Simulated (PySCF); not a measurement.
C₅H₁₁B₂O (SMILES [BH]OBC1CCCC1) (doublet)

```xyz
19

B     3.9373    0.3154   -0.3149
O     2.8434   -0.3013   -0.2916
B     1.6696   -0.9113   -0.3578
C     0.3339   -0.0235   -0.3277
C    -0.9020   -0.6547   -0.9775
C    -2.0833    0.1766   -0.4609
C    -1.6171    0.7780    0.8783
C    -0.1904    0.2587    1.0923
H     4.6375    0.6713    0.5449
H     1.6520   -2.0879   -0.4265
H     0.5136    0.9484   -0.8047
H    -0.8442   -0.6587   -2.0654
H    -0.9941   -1.6884   -0.6405
H    -2.3244    0.9702   -1.1691
H    -2.9756   -0.4366   -0.3398
H    -1.6158    1.8673    0.8236
H    -2.2706    0.4902    1.7015
H    -0.2122   -0.6742    1.6588
H     0.4328    0.9698    1.6344
```

Geometry: GFN2-xTB.

The calculation used UKS B3LYP, pcH-1 on B C H O, non-relativistic, mean-field spin-orbit, GIAO in PySCF 2.14.0, density-fitted response routines.

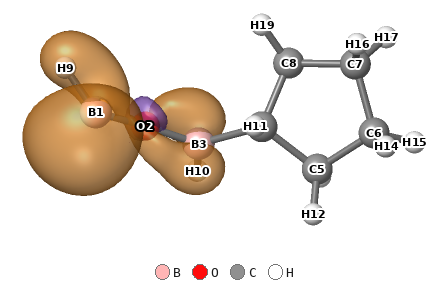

Figure 1. Isosurfaces of the spin density (α minus β) at +0.015 (orange) and −0.015 e/Å³ (purple), seen at a tilt.

**Describe the spin distribution.**

The unpaired spin (1 electron) lies mostly on B1 (about 0.7), B3 (about 0.1) and H9 (about 0.1), in electrons by Hirshfeld's partition.

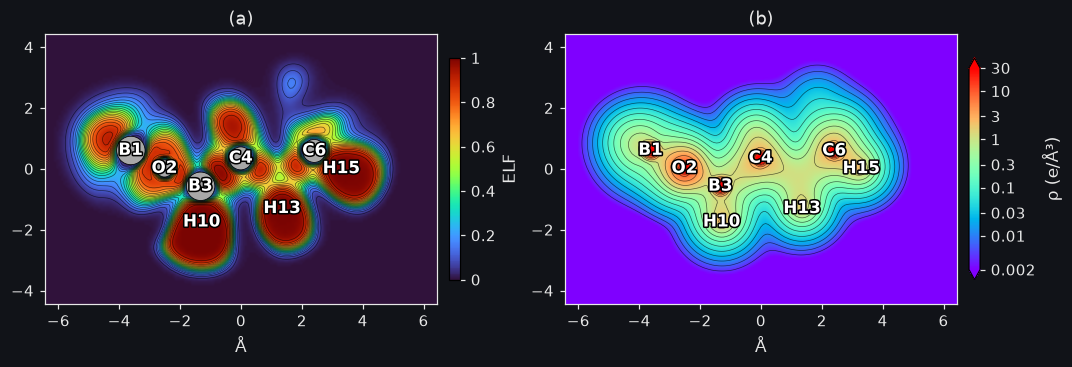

Figure 2. (a) ELF; (b) electron density on the plane of atoms O2, B3 and H10. Grey discs cover the atomic cores in the ELF map.

**What do the fields say about this system?**

Atoms in the plane: B, O, C and H. B–O (1.26 Å): ρ at the midpoint is about 2.6 e/Å³; the ELF peaks at about 0.90 between the atoms; a polar covalent bond. C–B (1.60 Å): the density is about 1.4 e/Å³ at the midpoint; the ELF peaks at about 1 between the atoms, as expected for a shared electron pair. C–H (1.09 Å): ρ is about 2 e/Å³ halfway; the ELF climbs to about 1 towards the hydrogen, as it does in any bond to H; an ordinary covalent bond to hydrogen. B–O (1.32 Å): ρ at the midpoint is about 2.2 e/Å³; the ELF peaks at about 0.90 between the atoms (a polar covalent bond). B–H (1.18 Å): the density is about 1.3 e/Å³ at the midpoint; the ELF climbs to about 1 towards the hydrogen (a covalent bond by its length).

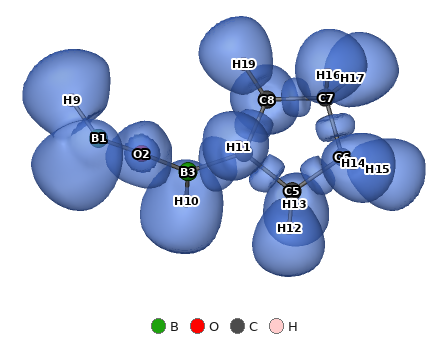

Figure 3. Isosurface of the ELF at 0.75 (blue), seen across its widest extent. Only the valence region is drawn (cores and ρ < 0.01 e/Å³ removed).

**Identify the bonds, lone pairs and shells in this picture.**

At this value the surface marks out one region between bonded B–C atoms (shared pairs), five regions between bonded C–C atoms (shared pairs), ten regions around hydrogen nuclei, one region on O in which the atom's valence shell and bonds are merged and one joined region spread over several atoms (B, H), in which their bonds and any lone pairs are merged.


 C–C (1.53 Å): the ELF peaks at about 0.95 between the atoms, as expected for a shared electron pair.

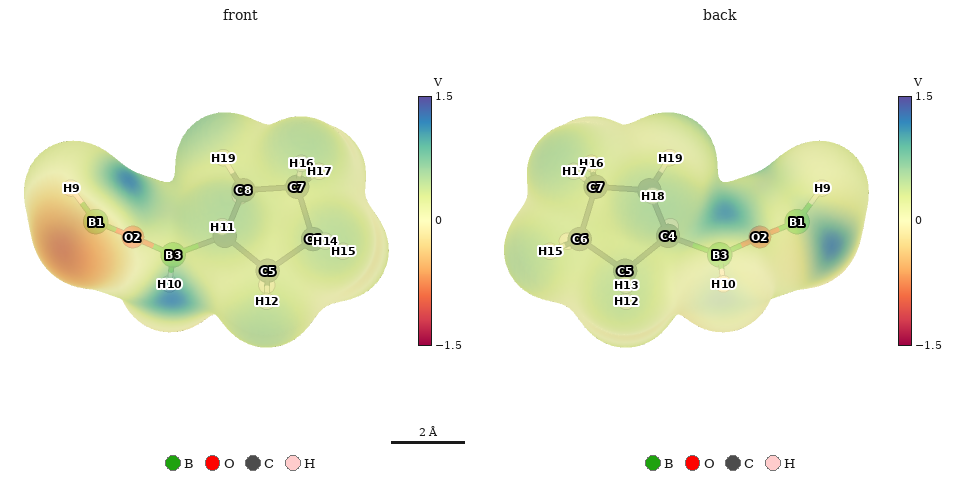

Figure 4. The electrostatic potential painted on the density surface at 0.002 e/bohr³, seen from the front and from behind; red is negative and blue positive.

**Describe the electrostatic potential map.**

The most negative region (about −0.7 V, or −16 kcal/mol for a unit charge) lies over H9, the most positive (about +1.1 V, or +25 kcal/mol for a unit charge) over B1 and B3.

Time and hardware: the PySCF run behind this (19 atoms in its input) took 1.7 min on one thread of Arm Neoverse V1, with a peak memory of 1 GiB. The host was shared with other jobs, which can slow a run.
